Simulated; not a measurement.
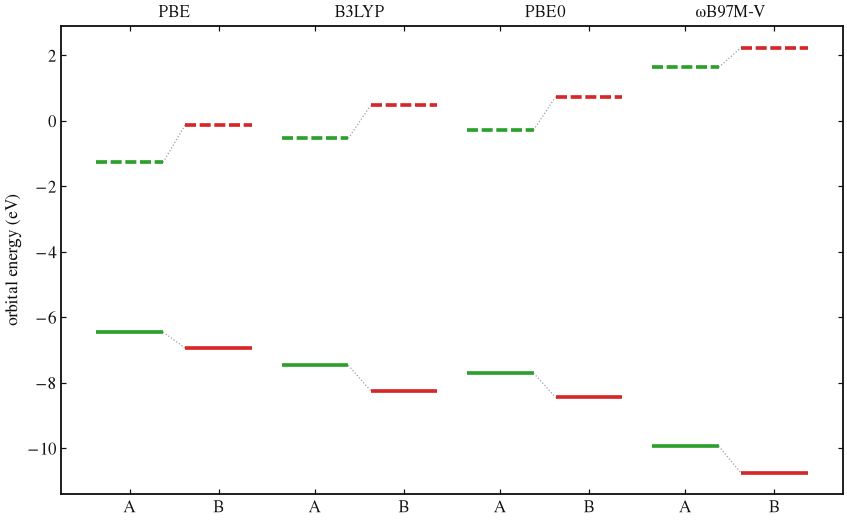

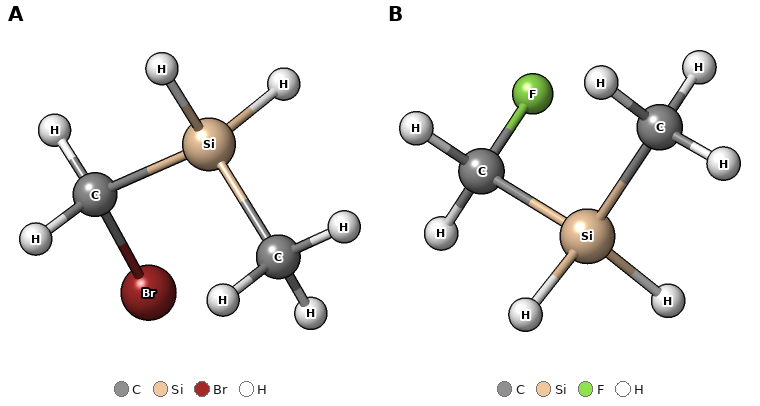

One change: A, C₂H₇BrSi (SMILES C[SiH2]CBr), becomes B, C₂H₇FSi (SMILES C[SiH2]CF). Br on C is replaced by F. HOMO (solid) and LUMO (dashed) computed in def2-TZVPP at PBE0-D4/def2-TZVP geometries, both minima by their frequencies, gas phase. Empty levels above zero depend strongly on the basis.

Q: What does the change do to HOMO and LUMO?

A: PBE: the HOMO falls by 0.49 eV, the LUMO rises by 1.16 eV, and the separation goes from 5.18 to 6.83 eV. B3LYP: the HOMO falls by 0.77 eV, the LUMO rises by 1.01 eV, and the separation goes from 6.93 to 8.71 eV. PBE0: the HOMO falls by 0.74 eV, the LUMO rises by 1.02 eV, and the separation goes from 7.43 to 9.19 eV. ωB97M-V: the HOMO falls by 0.82 eV, the LUMO rises by 0.60 eV, and the separation goes from 11.57 to 12.99 eV.

Q: Do the functionals agree on the effect?

A: They agree on the direction for both levels; the HOMO shift lies between −0.82 and −0.49 eV and the LUMO shift between 0.60 and 1.16 eV, while the separations themselves differ by up to 6.4 eV between functionals.

Caveats: one conformer of each flexible molecule.
